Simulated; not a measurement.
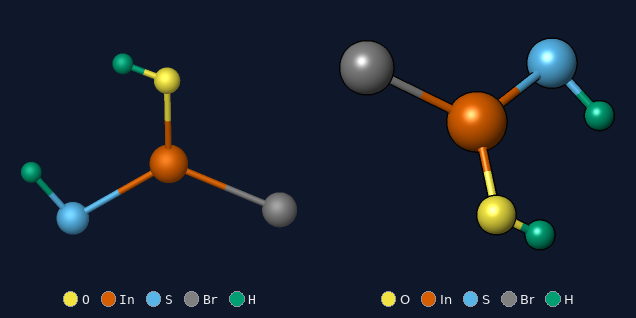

The same structure drawn twice, from different directions.

The computed structure is the end point of a PBE0-D4/def2-TZVP optimisation.

Describe the molecule.

It has 6 atoms: 1 bromine, 2 hydrogen, 1 indium, 1 oxygen and 1 sulfur (BrH2InOS). Its SMILES string is `[OH][In]([SH])[Br]`. This geometry has Cs symmetry. All atoms lie on one plane. Coordination: 1 O bent; 1 In trigonal planar; 1 S bent.

More results for the same structure follow; atom numbers are the same in all pictures, views and colours differ.

### Geometry

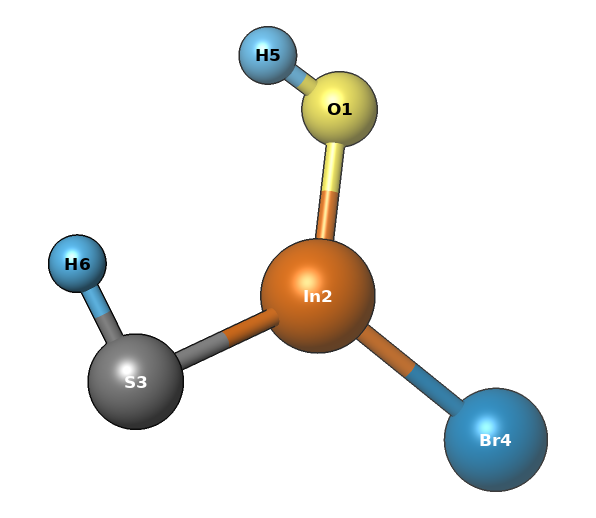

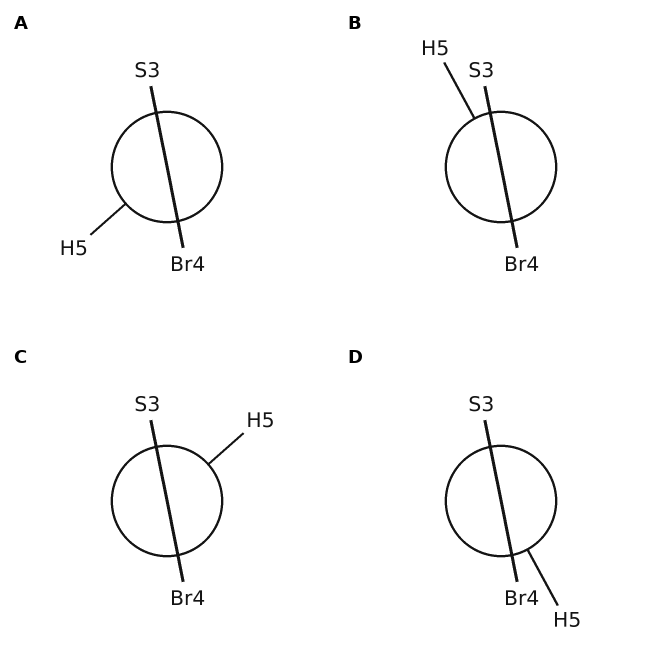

Atoms fade into the background with distance from the viewer. Bonds that would overlap in a projection are set slightly apart.

Question: Which Newman projection shows the view along In2–O1, with In2 in front?

Answer: B. The torsion angle Br4–In2–O1–H5 is 180°, antiperiplanar (anti).

### Dipole moment

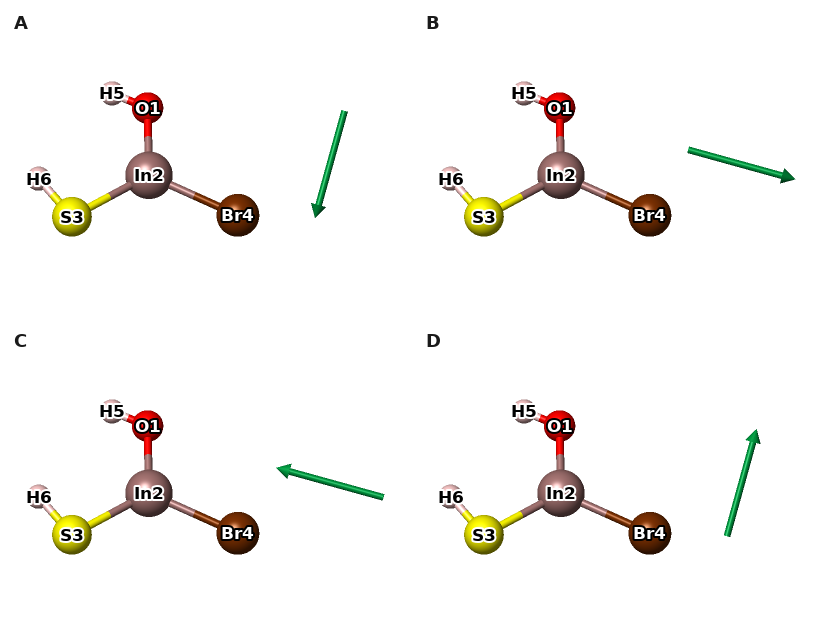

The same molecule four times, each with an arrow. Properties computed with RKS ωB97M-V/def2-TZVPP, core potentials on In.

Question: Which arrow points along the dipole moment, from the negative to the positive end?

Answer: C. The dipole moment is 2.76 D; it points from the side of Br4 to the side of H6 (the outermost atoms at the two ends).

### Charges

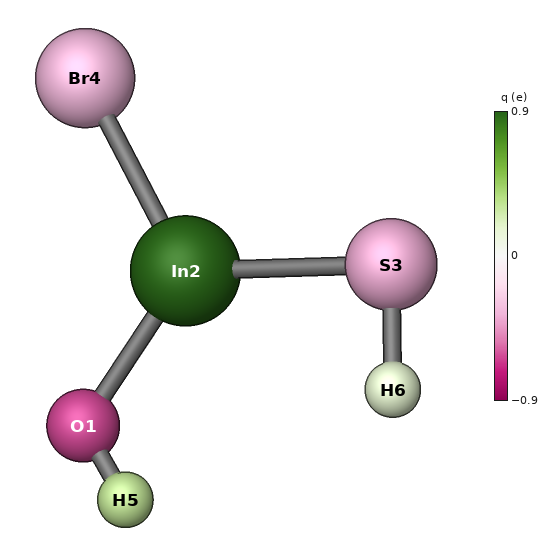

Atoms are coloured by their Mulliken charges. Level of theory: RKS PBE0-D4/def2-TZVP, core potentials on In.

Question: Which atom carries the highest charge (most positive or least negative)?

Answer: In2 (0.87 e).

Question: And the lowest?

Answer: O1 (−0.62 e).

Give the Mulliken charges atom by atom.

| atom | value (e) |
| --- | --- |
| O1 | −0.62 |
| In2 | 0.87 |
| S3 | −0.38 |
| Br4 | −0.35 |
| H5 | 0.31 |
| H6 | 0.17 |

### Levels of theory compared

Program: an electronic-structure code.

Tabulate HOMO energy (eV) at these levels: B97M-V/def2-TZVPP; BLYP-D4/def2-TZVPP; PBE-D4/def2-TZVPP; PBE0-D4/def2-QZVPP; PBE0-D4/def2-SVP; PBE0-D4/def2-TZVPP; r2SCAN0-D4/def2-TZVPP; revPBE-D4/def2-TZVPP; ωB97M-V/def2-QZVPP; ωB97M-V/def2-TZVPP; ωB97X-V/def2-TZVPP.

```tsv
level	HOMO energy (eV)
B97M-V/def2-TZVPP	−7.12
BLYP-D4/def2-TZVPP	−6.61
PBE-D4/def2-TZVPP	−6.78
PBE0-D4/def2-QZVPP	−8.07
PBE0-D4/def2-SVP	−7.89
PBE0-D4/def2-TZVPP	−8.04
r2SCAN0-D4/def2-TZVPP	−8.25
revPBE-D4/def2-TZVPP	−6.72
ωB97M-V/def2-QZVPP	−10.28
ωB97M-V/def2-TZVPP	−10.25
ωB97X-V/def2-TZVPP	−10.41
```

### Vibrations

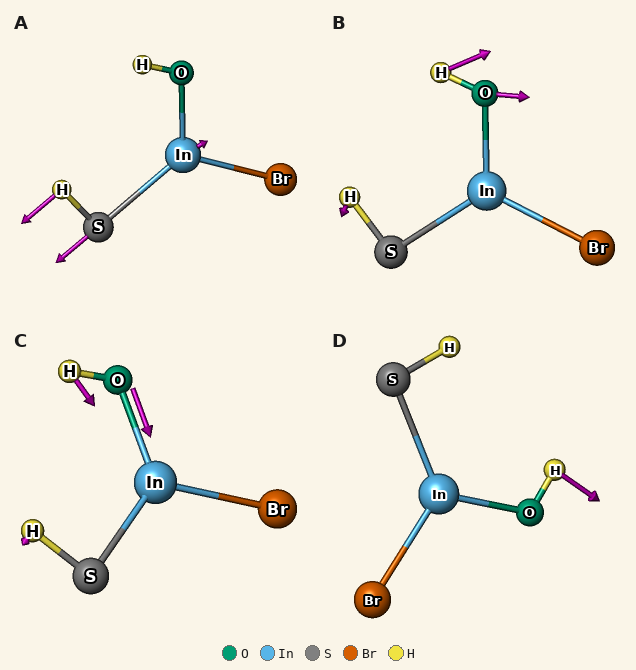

4 normal modes of one molecule or complex, as arrows. Harmonic vibrations computed with RKS PBE0-D4/def2-TZVP, core potentials on In at a stationary point of the same level.

Question: Match the panels to the wavenumbers 115 cm⁻¹, 361 cm⁻¹, 611 cm⁻¹, 820 cm⁻¹.

Answer: A: 361 cm⁻¹, In–S stretching
B: 115 cm⁻¹, angle bending
C: 611 cm⁻¹, In–O stretching
D: 820 cm⁻¹, H–O–In bending

Mulliken values depend strongly on the basis set and can even reverse the polarity of a bond.

Run times: 13 timed runs behind this (inputs of 6 atoms) took 0.7 to 50 s of wall time each (median 3.4 s), on 4 threads of Intel Xeon 6975P-C. For example: PBE0-D4/def2-SVP single point, 0.7 s; BLYP-D4/def2-TZVPP single point, 0.95 s; r2SCAN0-D4/def2-TZVPP single point, 2.4 s; B97M-V/def2-TZVPP single point, 3.5 s; wB97M-V/def2-QZVPP single point, 7.5 s; PBE0-D4/def2-TZVP vibrational analysis, 50 s. Launch command: `dft run in.yaml --threads 4 --pin off --events-out ev --progress --plain --max-ram 10444MiB`. The times give a sense of scale, and aren't a controlled comparison. The hosts were shared with other jobs. The program was a development build.
